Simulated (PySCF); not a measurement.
**H$_{10}$OSi$_{4}$ (SMILES O[SiH2][SiH]([SiH3])[SiH3]): density, localisation and related maps**

```csv
atom,x (Å),y (Å),z (Å)
O,-0.7764,-2.0737,1.5967
Si,-1.5576,-1.0530,0.5222
Si,0.1594,-0.1757,-0.8052
Si,-0.3135,2.0558,-1.3356
Si,2.0747,-0.2969,0.5430
H,-1.3096,-2.4648,2.2955
H,-2.2528,0.0615,1.2481
H,-2.6014,-1.7773,-0.2725
H,0.3543,-0.9830,-2.0526
H,-0.4648,2.8257,-0.0618
H,0.7957,2.6620,-2.1347
H,-1.5856,2.1713,-2.1144
H,3.2378,0.3608,-0.1316
H,1.8065,0.4219,1.8262
H,2.4245,-1.7187,0.8329
```

Geometry: PBE0-D3(BJ)/def2-SVP.

Computed with PBE0/pcSseg-1, SCF density, gas phase, non-relativistic (PySCF).

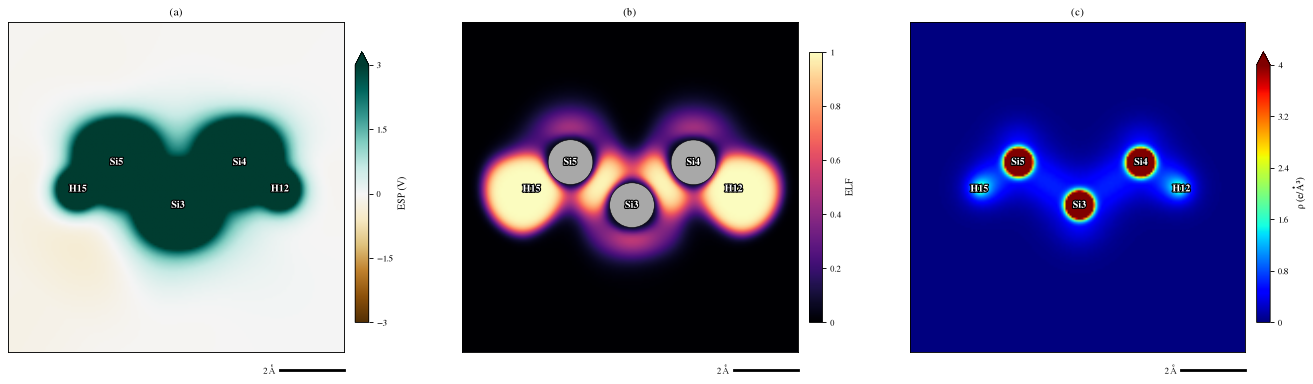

Figure 1. (a) electrostatic potential; (b) electron localisation function; (c) total electron density on the plane of atoms Si4, Si3 and Si5. Grey discs cover the atomic cores in the ELF map.

### What do the fields say about this system?

- Atoms in the plane: Si and H.
- Si–Si (2.34 Å): ρ at the midpoint is about 0.63 e/Å³; the ELF peaks at about 1 between the atoms (a shared electron pair).
- Si–H (1.49 Å): ρ is about 0.77 e/Å³ halfway; the ELF climbs to about 1 towards the hydrogen, as it does in any bond to H.
- In this plane, outside the dense part of the molecule, the potential is most negative (−0.4 V) near H15.

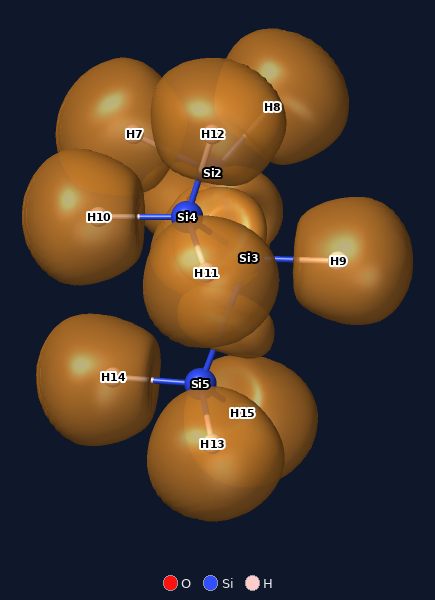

Figure 2. Isosurface of the electron localisation function at 0.75 (orange), seen at an oblique angle. Only the valence region is drawn (cores and ρ < 0.01 e/Å³ removed).

### Where are the electrons localised?

The surface consists of three regions between bonded Si–Si atoms (shared pairs), nine regions around hydrogen nuclei and one joined region spread over several atoms (H, O), in which their bonds and any lone pairs are merged. Along the contacts the grid gives the following. Si–O (1.68 Å): the ELF peaks at about 0.85 between the atoms; a shared but strongly polarised pair.

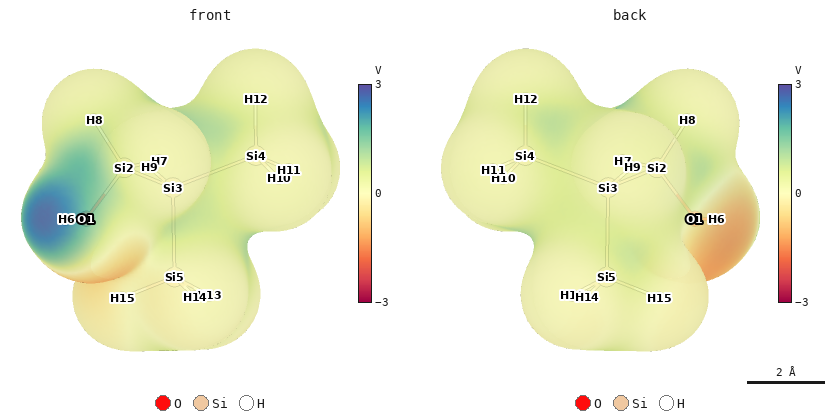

Figure 3. The electrostatic potential painted on the density surface at 0.002 e/bohr³, seen from the front and from behind; red is negative and blue positive.

### Describe the electrostatic potential map.

The most negative region (about −1.3 V) lies over O1, the most positive (about +2.5 V) over H6. O1 is a likely acceptor of a hydrogen bond.

### What dipole moment does the calculation give?

Its dipole moment is 1.48 D.

Time and hardware: the PBE0/pcSseg-1 NMR shielding run behind this (15 atoms in its input) took 23 s on one thread of Arm Neoverse V2, with a peak memory of 0.95 GiB. The host was shared with other jobs.
